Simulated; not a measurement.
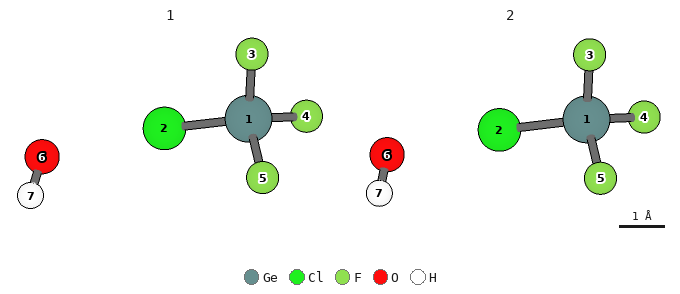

Two geometries of GeHOClF₃ (multiplicity 2), drawn at one scale. One is the start of a relaxation, the other its converged end. Style: ball-and-stick. Shown at a tilt.

The calculation used UKS B3LYP/def2-SVP. (collinear spin; force threshold 0.03 eV/Å; at most 50 steps)

Q: Which geometry has the lower energy?

A: Structure 1 is the relaxed one. The run was meant to prepare an end point of a later path (reaction) calculation, from a guessed geometry; whether the relaxed structure still is that end point isn't judged here. H7 moves most after the best rigid fit: 0.22 Å. Largest moves by element: H 0.22 Å, O 0.12 Å, Cl 0.12 Å, F 0.06 Å, Ge 0.05 Å. Near-neighbour distances that change, for instance: Ge1–Cl2 2.183 → 2.111 Å. After 4 accepted moves (5 points after the start) the energy has fallen by 1.35 kcal/mol. Largest force component: 1.3 eV/Å at the start, 0.023 eV/Å at the end. The line search rejected the trial step at point 2 of the run, counted from 0. The run took 74 s on 4 threads of Intel(R) Xeon(R) Platinum 8259CL CPU @ 2.50GHz (Skylake/Cascade Lake), on a shared host, peak memory 0.52 GiB.

Limits of the set-up: the start holds two separate molecules, 2.8 Å apart at their closest, whose relative position is a soft coordinate and is computed without a dispersion correction.
